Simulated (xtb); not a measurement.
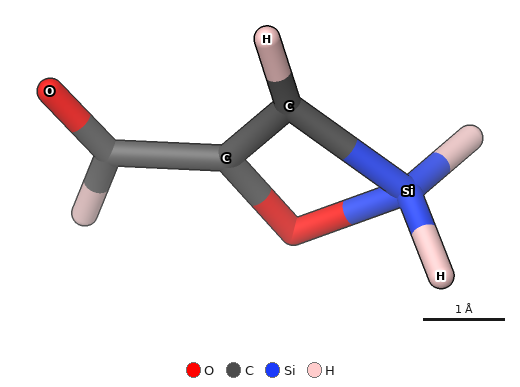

**Figure 1.** The input geometry (stick view, seen at a tilt).

Geometry relaxation, with input and output: C₃H₄O₂Si (part 1 of 5)

- system: C₃H₄O₂Si, multiplicity 3, SMILES O=CC1=C[SiH2]O1
- method: GFN2-xTB, ALPB solvent dioxane (xtb 6.7.1)

### Log
```
* xtb version 6.7.1
   ID    Z sym.   atoms
    1    8 O      1, 6
    2    6 C      2-4
    3   14 Si     5
    4    1 H      7-10

           -------------------------------------------------
          |                Calculation Setup                |
           -------------------------------------------------

          program call               : xtb geo.gen --alpb dioxane --input input.inp --norestart -o tight --chrg 0 --uhf 2 --gfn2 --parallel 1
          coordinate file            : geo.gen
          omp threads                :                     1

           -------------------------------------------------
          |                 G F N 2 - x T B                 |
           -------------------------------------------------

      * Hamiltonian:
        H0-scaling (s, p, d)           1.850000    2.230000    2.230000
        zeta-weighting                 0.500000
      * Dispersion:
        s8                             2.700000
        a1                             0.520000
        a2                             5.000000
        s9                             5.000000
      * Repulsion:
        kExp                           1.500000    1.000000
        rExp                           1.000000
      * Coulomb:
        alpha                          2.000000
        third order                    shell-resolved
        anisotropic                    true
        a3                             3.000000
        a5                             4.000000
        cn-shift                       1.200000
        cn-exp                         4.000000
        max-rad                        5.000000

      * Solvation model:               ALPB
        Solvent                        dioxane
        Parameter file                 internal GFN2-xTB/ALPB
        Dielectric constant                2.2099E+00
        Reference state                gsolv [1 M gas/solution]
        Free energy shift                  2.7711E-03 Eh       1.7389E+00 kcal/mol
        Temperature                        2.9815E+02 K
        Density                            1.0300E+00 kg/L
        Solvent mass                       8.8110E+01 g/mol
        Interaction kernel             P16
        Born radius scaling (c1)           1.0859E+00
        Born radii integrator          GBOBC
        Born offset                        0.0000E+00 a0       0.0000E+00 AA
        H-bond correction              true
        Ion screening                  false
        Surface tension                    1.0000E-05 Eh       1.5569E+01 dyn/cm
        Grid points                               230 per atom

          ...................................................
          :                      SETUP                      :
          :.................................................:
          :  # basis functions                  34          :
          :  # atomic orbitals                  33          :
          :  # shells                           17          :
          :  # electrons                        32          :
          :  max. iterations                   250          :
          :  Hamiltonian                  GFN2-xTB          :
          :  restarted?                      false          :
          :  GBSA solvation                   true          :
          :  PC potential                    false          :
          :  electronic temp.          300.0000000     K    :
          :  accuracy                    1.0000000          :
          :  -> integral cutoff          0.2500000E+02      :
          :  -> integral neglect         0.1000000E-07      :
          :  -> SCF convergence          0.1000000E-05 Eh   :
          :  -> wf. convergence          0.1000000E-03 e    :
          :  Broyden damping             0.4000000          :
          :  net charge                          0          :
          :  unpaired electrons                  2          :
          ...................................................

 iter      E             dE          RMSdq      gap      omega  full diag
   1    -18.2554206 -0.182554E+02  0.899E+00    2.47       0.0  T
   2    -18.3672708 -0.111850E+00  0.391E+00    0.75       1.0  T
   3    -18.3674447 -0.173919E-03  0.304E+00    1.80       1.0  T
   4    -18.3769458 -0.950104E-02  0.996E-01    1.10       1.0  T
   5    -18.3787750 -0.182925E-02  0.827E-01    1.36       1.0  T
   6    -18.3800495 -0.127452E-02  0.530E-01    1.29       1.0  T
   7    -18.3814707 -0.142112E-02  0.174E-01    1.22       1.0  T
   8    -18.3816619 -0.191181E-03  0.640E-02    1.28       1.0  T
   9    -18.3816600  0.181676E-05  0.465E-02    1.28       1.0  T
  10    -18.3816703 -0.102810E-04  0.860E-03    1.26       3.7  T
  11    -18.3816701  0.235005E-06  0.873E-03    1.26       3.6  T
  12    -18.3816704 -0.366709E-06  0.220E-03    1.26      14.4  T
  13    -18.3816705 -0.896661E-08  0.122E-03    1.26      26.0  T
  14    -18.3816705 -0.280629E-08  0.725E-04    1.26      43.6  T
  15    -18.3816705 -0.226672E-08  0.334E-04    1.26      94.6  T

   *** convergence criteria satisfied after 15 iterations ***

         #    Occupation            Energy/Eh            Energy/eV
      -------------------------------------------------------------
         1        2.0000           -0.7843325             -21.3428
       ...           ...                  ...                  ...
        11        2.0000           -0.4966353             -13.5141
        12        2.0000           -0.4604021             -12.5282
        13        2.0000           -0.4577416             -12.4558
        14        2.0000           -0.4226965             -11.5022
        15        1.9895           -0.3985349             -10.8447
        16        1.0105           -0.3898888             -10.6094
        17        1.0000           -0.2813517              -7.6560 (HOMO)
        18                         -0.2349946              -6.3945 (LUMO)
        19                         -0.2031650              -5.5284
        20                         -0.1688009              -4.5933
        21                         -0.0991586              -2.6982
        22                         -0.0714016              -1.9429
       ...                                ...                  ...
        33                          1.0295447              28.0153
      -------------------------------------------------------------
                  HL-Gap            0.0463571 Eh            1.2614 eV
             Fermi-level           -0.3261925 Eh           -8.8761 eV

 transition dipole moment (au) for excitation:          16          17
     X       Y       Z
  -0.0017  -0.1397  -0.0228  total (au/Debye):    0.142   0.360
 dE (eV)             :    2.953
 oscillator strength :  0.20521E-02

 SCC (total)                   0 d,  0 h,  0 min,  0.021 sec
 SCC setup                      ...        0 min,  0.000 sec (  2.100%)
 Dispersion                     ...        0 min,  0.000 sec (  0.377%)
 classical contributions        ...        0 min,  0.000 sec (  0.092%)
 integral evaluation            ...        0 min,  0.002 sec ( 11.152%)
 iterations                     ...        0 min,  0.010 sec ( 46.245%)
 molecular gradient             ...        0 min,  0.005 sec ( 24.233%)
 printout                       ...        0 min,  0.003 sec ( 15.714%)

         :::::::::::::::::::::::::::::::::::::::::::::::::::::
         ::                     SUMMARY                     ::
         :::::::::::::::::::::::::::::::::::::::::::::::::::::
         :: total energy             -18.164537733718 Eh    ::
         :: total w/o Gsasa/hb       -18.163069104128 Eh    ::
         :: gradient norm              0.283235803484 Eh/a0 ::
         :: HOMO-LUMO gap              1.261441898750 eV    ::
         ::.................................................::
         :: SCC energy               -18.381667737834 Eh    ::
         :: -> isotropic ES            0.075654205031 Eh    ::
         :: -> anisotropic ES         -0.002334565280 Eh    ::
         :: -> anisotropic XC         -0.001232015472 Eh    ::
         :: -> dispersion             -0.006192178801 Eh    ::
         :: -> Gsolv                  -0.011566301792 Eh    ::
         ::    -> Gelec               -0.010097672202 Eh    ::
         ::    -> Gsasa               -0.003946863732 Eh    ::
         ::    -> Ghb                 -0.000292873835 Eh    ::
         ::    -> Gshift               0.002771107977 Eh    ::
         :: repulsion energy           0.217130004116 Eh    ::
         :: add. restraining           0.000000000000 Eh    ::
         :: total charge               0.000000000000 e     ::
         :::::::::::::::::::::::::::::::::::::::::::::::::::::

      -----------------------------------------------------------
     |                   =====================                   |
     |                        A N C O P T                        |
     |                   =====================                   |
     |               Approximate Normal Coordinate               |
     |                Rational Function Optimizer                |
      -----------------------------------------------------------
      -----------------------------------------------------------
     |                   =====================                   |
     |                        A N C O P T                        |
     |                   =====================                   |
     |               Approximate Normal Coordinate               |
     |                Rational Function Optimizer                |
      -----------------------------------------------------------

          ...................................................
          :                      SETUP                      :
          :.................................................:
          :   optimization level             tight          :
          :   max. optcycles                   200          :
          :   ANC micro-cycles                  20          :
          :   degrees of freedom                24          :
          :.................................................:
          :   RF solver                   davidson          :
          :   write xtbopt.log                true          :
          :   linear?                        false          :
          :   energy convergence         0.1000000E-05 Eh   :
          :   grad. convergence          0.8000000E-03 Eh/α :
          :   maxmium RF displ.          1.0000000          :
          :   Hlow (freq-cutoff)         0.1000000E-01      :
          :   Hmax (freq-cutoff)         5.0000000          :
          :   S6 in model hess.         20.0000000          :
          ...................................................

generating ANC from exact Hessian ...
Using Lindh-Hessian (1995)
 Shifting diagonal of input Hessian by    5.3641966361805248E-003
 Lowest  eigenvalues of input Hessian
    0.000000    0.000000    0.000000    0.000000    0.000000    0.000000
    0.010000    0.015210    0.022615    0.027586    0.042223    0.055504
    0.059021    0.075159    0.089084    0.096776    0.157506    0.198724
 Highest eigenvalues
    0.990338    1.095740    1.225494    1.513244    1.970906    2.438046

........................................................................
.............................. CYCLE    1 ..............................
........................................................................

 iter      E             dE          RMSdq      gap      omega  full diag
   1    -18.3816705 -0.183817E+02  0.233E-05    1.26       0.0  T
   2    -18.3816705  0.148148E-11  0.178E-05    1.26    1777.4  T
   3    -18.3816705 -0.193268E-11  0.144E-05    1.26    2200.5  T
     SCC iter.                  ...        0 min,  0.002 sec
     gradient                   ...        0 min,  0.005 sec
 * total energy  :   -18.1645377 Eh     change       -0.6211636E-09 Eh
   gradient norm :     0.2737986 Eh/α   predicted     0.0000000E+00 (-100.00%)
   displ. norm   :     0.2519179 α      lambda       -0.4451242E-01
   maximum displ.:     0.1538635 α      in ANC's #11, #24, #15, ...

........................................................................
.............................. CYCLE    2 ..............................
........................................................................

 iter      E             dE          RMSdq      gap      omega  full diag
   1    -18.3170340 -0.183170E+02  0.277E+00    1.76       0.0  T
   2    -18.2663205  0.507135E-01  0.307E+00    1.43       1.0  T
   3    -18.3577052 -0.913847E-01  0.983E-01    1.62       1.0  T
   4    -18.3545140  0.319120E-02  0.858E-01    1.50       1.0  T
   5    -18.3607665 -0.625247E-02  0.343E-01    1.63       1.0  T
   6    -18.3610021 -0.235611E-03  0.125E-01    1.60       1.0  T
   7    -18.3610442 -0.421150E-04  0.442E-02    1.59       1.0  T
   8    -18.3610462 -0.195187E-05  0.414E-02    1.59       1.0  T
   9    -18.3610448  0.137583E-05  0.287E-02    1.59       1.1  T
  10    -18.3610510 -0.622703E-05  0.160E-02    1.59       2.0  T
  11    -18.3610520 -0.989243E-06  0.359E-03    1.59       8.8  T
  12    -18.3610520 -0.191915E-07  0.169E-03    1.59      18.8  T
  13    -18.3610520 -0.424499E-08  0.645E-04    1.59      49.1  T
  14    -18.3610520 -0.243382E-09  0.342E-04    1.59      92.6  T
     SCC iter.                  ...        0 min,  0.018 sec
     gradient                   ...        0 min,  0.005 sec
 * total energy  :   -18.1893534 Eh     change       -0.2481566E-01 Eh
   gradient norm :     0.0851326 Eh/α   predicted    -0.2366864E-01 (  -4.62%)
   displ. norm   :     0.1353750 α      lambda       -0.6905302E-02
   maximum displ.:     0.0604258 α      in ANC's #16, #10, #3, ...

........................................................................
.............................. CYCLE    3 ..............................
........................................................................

 iter      E             dE          RMSdq      gap      omega  full diag
   1    -18.3415991 -0.183416E+02  0.196E+00    1.80       0.0  T
   2    -18.2920895  0.495096E-01  0.258E+00    1.66       1.0  T
   3    -18.3592176 -0.671280E-01  0.620E-01    1.80       1.0  T
   4    -18.3567377  0.247982E-02  0.712E-01    1.72       1.0  T
   5    -18.3609113 -0.417354E-02  0.268E-01    1.80       1.0  T
   6    -18.3610641 -0.152784E-03  0.218E-01    1.78       1.0  T
   7    -18.3613199 -0.255853E-03  0.364E-02    1.78       1.0  T
   8    -18.3613166  0.337117E-05  0.325E-02    1.77       1.0  T
   9    -18.3613180 -0.141748E-05  0.224E-02    1.78       1.4  T
  10    -18.3613221 -0.410144E-05  0.300E-03    1.78      10.5  T
  11    -18.3613221  0.581356E-08  0.230E-03    1.78      13.7  T
  12    -18.3613221 -0.238412E-07  0.515E-04    1.78      61.4  T
  13    -18.3613221 -0.144759E-08  0.146E-04    1.78     216.1  T
     SCC iter.                  ...        0 min,  0.008 sec
     gradient                   ...        0 min,  0.005 sec
 * total energy  :   -18.1938464 Eh     change       -0.4492984E-02 Eh
   gradient norm :     0.0328093 Eh/α   predicted    -0.3515925E-02 ( -21.75%)
   displ. norm   :     0.0848918 α      lambda       -0.1681445E-02
   maximum displ.:     0.0418878 α      in ANC's #3, #12, #23, ...

........................................................................
.............................. CYCLE    4 ..............................
........................................................................
```

Time and hardware: the xtb run behind this (10 atoms in its input) needed 0.44 s on one thread of Intel Xeon Platinum 8259CL (Skylake/Cascade Lake). Launch command: `xtb geo.gen --alpb dioxane --input input.inp --norestart -o tight --chrg 0 --uhf 2 --gfn2 --parallel 1 | tee xtb.out`. The host was shared with other jobs, which can slow a run.
